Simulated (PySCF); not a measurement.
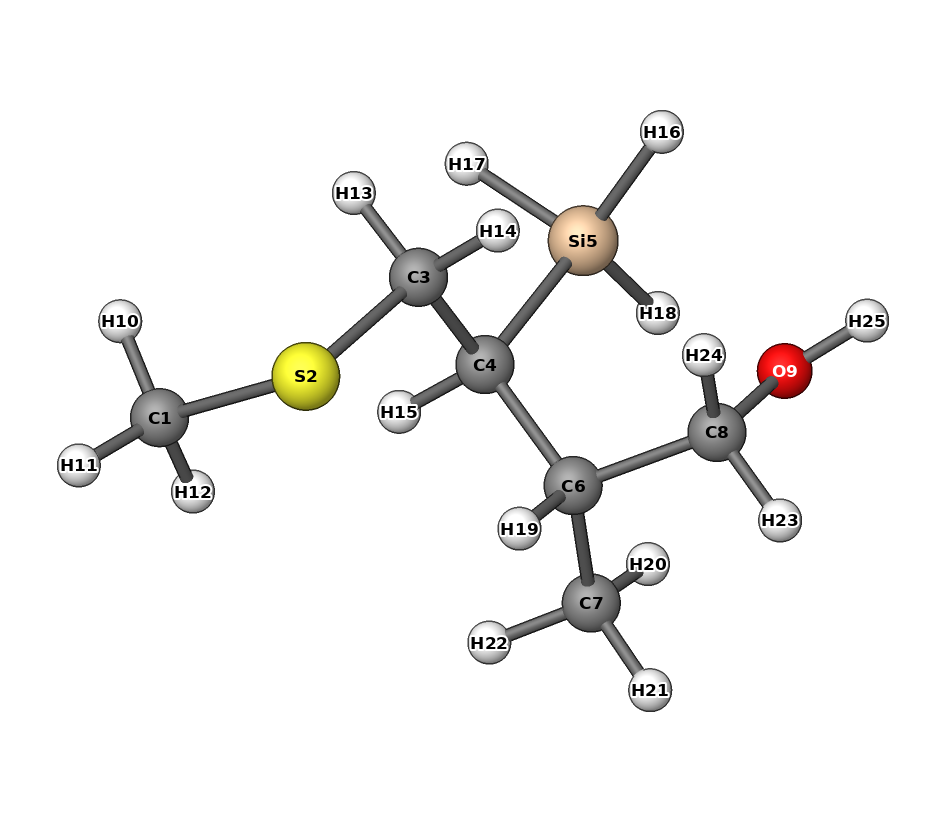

The questions are on isotropic NMR shieldings of the H atoms. Computed geometry: GFN2-xTB optimisation. No frequency run is at hand to confirm it as a minimum. Properties computed with GIAO PBE0/pcSseg-1 NMR shielding, non-relativistic, gas phase (PySCF 2.14.0).

> Which H atom is the most shielded (lowest chemical shift)?

H25 (31.17 ppm).

> Which H atom is the least shielded (highest chemical shift)?

H18 (27.29 ppm).

> How wide is the range of H shifts?

3.88 ppm.

Give the isotropic NMR shieldings of the H atoms atom by atom.

```json
{"atom": "H10", "σ (ppm)": "29.97"}
{"atom": "H11", "σ (ppm)": "29.85"}
{"atom": "H12", "σ (ppm)": "29.29"}
{"atom": "H13", "σ (ppm)": "28.93"}
{"atom": "H14", "σ (ppm)": "29.26"}
{"atom": "H15", "σ (ppm)": "30.86"}
{"atom": "H16", "σ (ppm)": "28.13"}
{"atom": "H17", "σ (ppm)": "28.10"}
{"atom": "H18", "σ (ppm)": "27.29"}
{"atom": "H19", "σ (ppm)": "28.79"}
{"atom": "H20", "σ (ppm)": "29.79"}
{"atom": "H21", "σ (ppm)": "30.68"}
{"atom": "H22", "σ (ppm)": "30.98"}
{"atom": "H23", "σ (ppm)": "27.96"}
{"atom": "H24", "σ (ppm)": "27.84"}
{"atom": "H25", "σ (ppm)": "31.17"}
```

The geometry is semi-empirical. Around Si such bond lengths and angles can be off by a tenth of an ångström or more and by several degrees, and values that hang on the shape move with them.

Timing: the PBE0/pcSseg-1 NMR shielding run behind this (25 atoms in its input) needed 65 s of wall time on one thread of Arm Neoverse V1, with a peak memory of 1.1 GiB. The host was shared with other jobs, which can slow a run.
